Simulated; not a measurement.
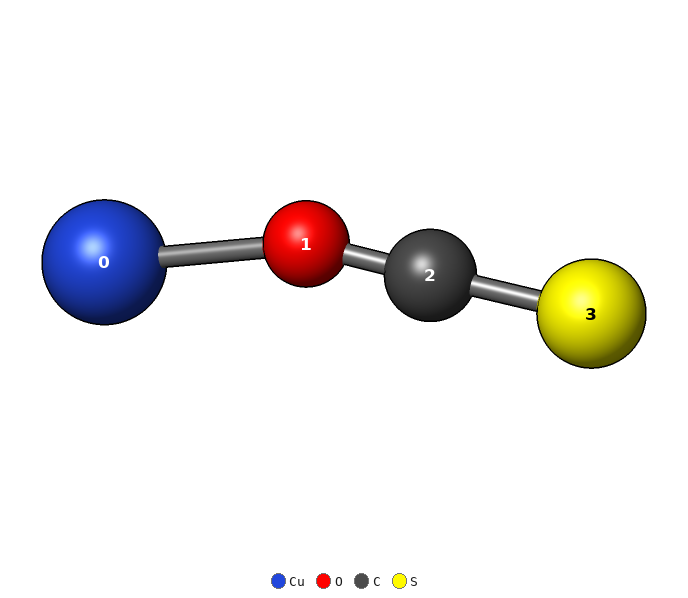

The picture shows the input geometry. Atoms are numbered from 0, in the order of the input.

Input:

```yaml
crystal:
  periodic: [false, false, false]
  atoms:
    - {symbol: Cu, position_ang: [-0.123739, -0.071287, -2.382220]}
    - {symbol: O, position_ang: [-0.252501, -0.138932, -0.455641]}
    - {symbol: C, position_ang: [0.021488, 0.012794, 0.681338]}
    - {symbol: S, position_ang: [0.354652, 0.197425, 2.156523]}
basis:
  gaussian: {orbitals: STO-3G}
total_charge: 1
hamiltonian: {xc: pbe0, dispersion: d4}
md: {n_steps: 40, timestep: 1.0, temperature: 300, ensemble: nvt_nose_hoover, seed: 81, initial_velocities: maxwell_boltzmann}
```

It was started with:

```sh
dft run in.yaml --threads 4 --pin off --events-out ev --progress --plain --max-ram 9574MiB
```

Result (its end):

```
mean field -57864.34072048 eV, -2126.4752996188 hartree, gradient 2.8e-10 eV, S^2 0.000000; 7 other end points of the search recorded, 0 dependent functions left out
the calculation of the forces begins
reference -57864.34073586 eV, -2126.4753001840 hartree; 29, 29 occupied and 8, 8 virtual orbitals, 426 factors
md step    40: t =    40.00 fs  T =  1856.6 K  F+E_penalty+E_count = -57864.42152328 eV  E_kin = 0.479969 eV  conserved = -57863.51590582 eV  (617 SCF iters, 3 dispersion substeps)
Total energy: -57864.42153866 eV, -2126.4782696322 hartree
Atom 0 at    -0.130662    -0.071986    -2.174181 Å, force    -0.078786    -0.039147    -1.064146 eV/Å
Atom 1 at    -0.137695    -0.092033    -0.688261 Å, force    -0.880967    -0.555397    -5.539938 eV/Å
Atom 2 at     0.003486     0.001934     0.500004 Å, force     0.196731     0.147858     2.079149 eV/Å
Atom 3 at     0.317826     0.179475     1.928191 Å, force     0.763023     0.446685     4.524936 eV/Å
Dipole moment:     0.045466     0.021095     0.888666 e Å
```

The run converged.

The run behind this (4 atoms in its input) took 96 s of wall time on 4 threads of Intel Xeon 6975P-C. The host was shared, so the time is rough. The program was a development build.
